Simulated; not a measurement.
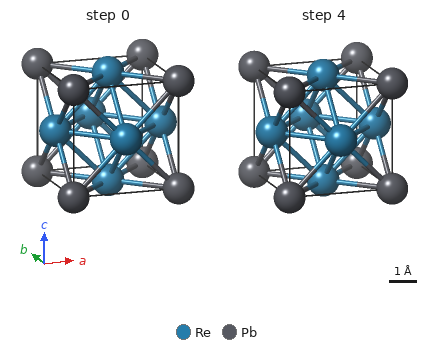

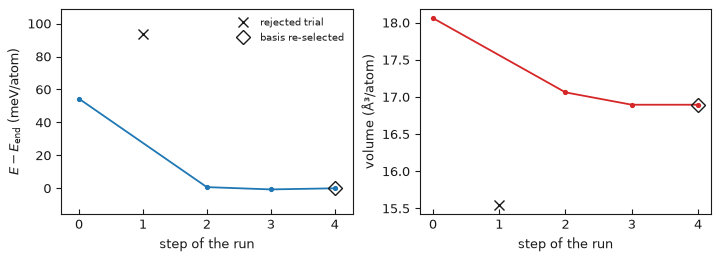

First and last geometry of a relaxation of crystalline Re3Pb (built on the Cu3Au (L1_2)_221 type) (coarse preliminary run), with the history of the run. Style: ball-and-stick. Shown: the cell of the calculation, slightly off an axis.

Case: Cu3Au (L1_2) type (Pm-3m, No. 221).

All numbers below come from DFT PBE, scalar-relativistic, plane waves, PAW. (plane-wave cutoff 420 eV; k-point mesh 4 × 4 × 4; occupations gaussian; smearing width 0.1 eV; no spin polarisation; cell and atoms relaxed; force threshold 0.04 eV/Å; at most 70 steps)

Did the run converge, and what did it change?

It converged. After 2 accepted moves (4 points after the start) the energy has fallen by 54.4 meV per atom. All forces vanish by symmetry, so only the cell relaxes. Pressure: −13.96 GPa at the start and −0.07 GPa at the end. The line search rejected the trial step at point 1 of the run, counted from 0. At 1 point the geometry stayed and the basis and grid were re-selected for the new cell (energy shift of 0.7 meV per atom at most each time). The atoms keep their places relative to the cell (all moves are under 0.005 Å). The drawn cell changes as follows: a = b = c 4.165 → 4.073 Å (−2.2 %); the volume changes by −6.5 %. Near-neighbour distances that change, for instance: Re–Re 2.945 → 2.880 Å, Pb–Re 2.945 → 2.880 Å. The space group stays Pm-3m (No. 221).

```tsv
step	E − E(0), meV/atom	pressure, GPa	volume, Å³/atom	note
0	0.00	-13.96	18.062	
1	39.49	24.58	15.547	rejected
2	-53.69	-2.40	17.062	
3	-55.08	-0.07	16.896	
4	-54.41	-0.07	16.896	same geometry, new basis
```

Limits of the set-up: the k-point mesh may be coarse for a cell with partly filled bands.

Time and hardware: the PBE cell relaxation behind this (4 atoms in its input) needed 18 s of wall time on one thread of Intel Xeon Platinum 8259CL (Skylake/Cascade Lake), with a peak memory of 0.41 GiB. The command was `dft run input.yaml --threads 1 --pin off --max-ram 2560MiB --backend cpu --events-out ev --progress --plain --runs-dir out`. The host was shared, and the program was a development build.
